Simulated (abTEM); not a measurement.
# ZrHg₃ along [001]: contrast against defocus

ZrHg₃, cubic, space group Pm3̄m (No. 221), a = 4.458 Å. Simulated picture (abTEM, multislice) for a parallel beam of 200 keV electrons through 13 Å of crystal, with a spherical aberration of −8.0 µm and a 35 mrad aperture. Underfocus counts as positive. On the right, the intensity at the marked columns in five pictures at separate settings of the focus.

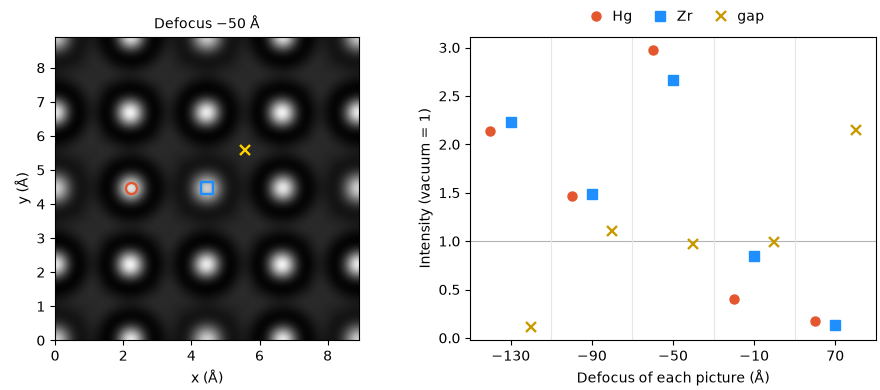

The Hg column is dark at a defocus of 70 Å (0.18 of the vacuum level) and bright at −50 Å (2.97). Whether atoms look dark or bright is a matter of focus, which is why such pictures are read beside a simulation. In the picture shown, the darkest of these places is the gap between the columns (0.97) and the brightest the Hg column (2.97). Whether ZrHg₃ takes this structure at room conditions isn't tested here.

Measured cost: 7.6 s on 1 thread of Arm Neoverse N1, shared host (abTEM, HRTEM image, ZrHg3).
